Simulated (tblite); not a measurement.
## Geometry relaxation, with input and output: C2H10AsSi2

The run: geometry relaxation of C2H10AsSi2, multiplicity 2. Method and program: GFN2-xTB, R-SCC (tblite 0.8.0).

The geometry comes from this level: GFN2-xTB.

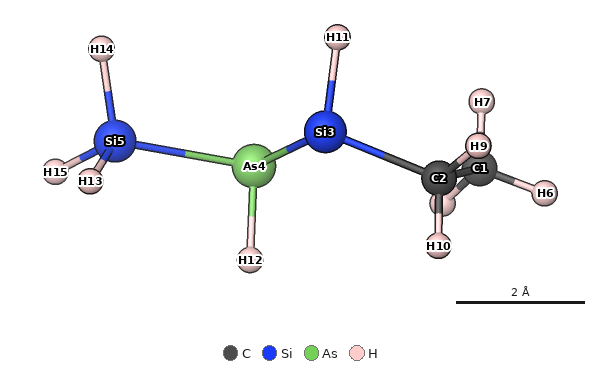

Figure 1. The input geometry (ball-and-stick view, seen at a tilt; atoms are numbered from 1 in the order of the input).

## Summary

| quantity | value |
| --- | --- |
| outcome | converged |
| total energy | −15.159134 hartree |
| largest force | 0.016 eV/Å |
| dipole moment | 0.45 D |
| hardware | 1 thread of Arm Neoverse V2, 24 GiB of memory available, shared host |
| peak memory | 0.11 GiB |

## Notes

Settings chosen away from the usual ones: fmax. The record of the run, not the program, notes: no spin polarisation.

## Input file (run.py)
```python
import json
import numpy as np
from ase.io import read
from tblite.ase import TBLite
from ase.units import Debye
from ase.optimize import BFGS

system = read("molecule.xyz")
start = system.get_positions()

system.calc = TBLite(method="GFN2-xTB", multiplicity=2, verbosity=0)
opt = BFGS(system, trajectory="opt.traj", logfile="-")
done = opt.run(fmax=0.05, steps=400)
print("converged:", done, "after", opt.nsteps, "steps")
print(f"E: {system.get_potential_energy():.6f} eV")
print(f"Dipole: {np.linalg.norm(system.get_dipole_moment()) / Debye:.4f} D")
for a, q in zip(system, system.get_charges()):
    print(f"{a.symbol}{a.index + 1} {q:+.4f}")
print("Final positions (angstrom):")
for a in system:
    print(f"{a.symbol:<2} {a.x:12.6f} {a.y:12.6f} {a.z:12.6f}")
print(f"largest displacement {np.linalg.norm(system.positions - start, axis=1).max():.4f} angstrom")
json.dump(dict(energy=system.get_potential_energy(), forces=system.get_forces().tolist(), dipole=system.get_dipole_moment().tolist(), charges=system.get_charges().tolist(),
               symbols=system.get_chemical_symbols(), start=start.tolist(), final=system.positions.tolist(), success=bool(done)), open("results.json", "w"))
```

## File molecule.xyz
```
15

C      1.160860    -0.958940     2.006450
C      1.779200     0.073390     1.073350
Si     0.829840     0.125280    -0.599890
As    -1.484160    -0.055620    -0.240090
Si    -2.240910     0.735320    -2.274500
H      1.704660    -1.012400     2.949250
H      1.172800    -1.947780     1.549360
H      0.123080    -0.696640     2.227950
H      2.827400    -0.172250     0.900730
H      1.759680     1.049990     1.560290
H      1.252450    -1.109620    -1.318770
H     -1.573180     1.295690     0.425110
H     -1.650180     2.005090    -2.717210
H     -1.964830    -0.260750    -3.317800
H     -3.696690     0.929240    -2.224220
```

Run as:
```bash
python run.py
```

## The program's output
```
Step     Time          Energy          fmax
BFGS:    0 20:02:20     -412.501058        0.016022
converged: True after 0 steps
E: -412.501058 eV
Dipole: 0.4522 D
C1 -0.0939
C2 -0.1479
Si3 +0.3572
As4 -0.1245
Si5 +0.4204
H6 +0.0319
H7 +0.0281
H8 +0.0327
H9 +0.0180
H10 +0.0160
H11 -0.1024
H12 -0.0675
H13 -0.1152
H14 -0.1352
H15 -0.1175
Final positions (angstrom):
C      1.160860    -0.958940     2.006450
C      1.779200     0.073390     1.073350
Si     0.829840     0.125280    -0.599890
As    -1.484160    -0.055620    -0.240090
Si    -2.240910     0.735320    -2.274500
H      1.704660    -1.012400     2.949250
H      1.172800    -1.947780     1.549360
H      0.123080    -0.696640     2.227950
H      2.827400    -0.172250     0.900730
H      1.759680     1.049990     1.560290
H      1.252450    -1.109620    -1.318770
H     -1.573180     1.295690     0.425110
H     -1.650180     2.005090    -2.717210
H     -1.964830    -0.260750    -3.317800
H     -3.696690     0.929240    -2.224220
largest displacement 0.0000 angstrom
```

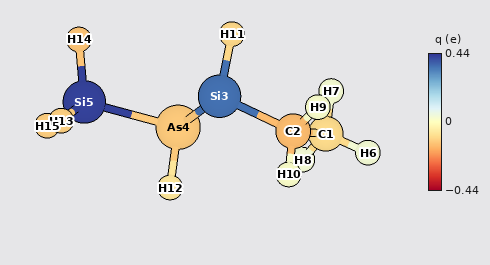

Figure 2. Mulliken charges, as the colour of each atom (ball-and-stick view, seen at a tilt; atoms are numbered from 1 in the order of the input). By element: C −0.15 to −0.09, Si +0.36 to +0.42, As −0.12 and H −0.14 to +0.03 e.

The tblite run behind this (15 atoms in its input) took 0.46 s of wall time on one thread of Arm Neoverse V2. The machine was shared with other jobs.
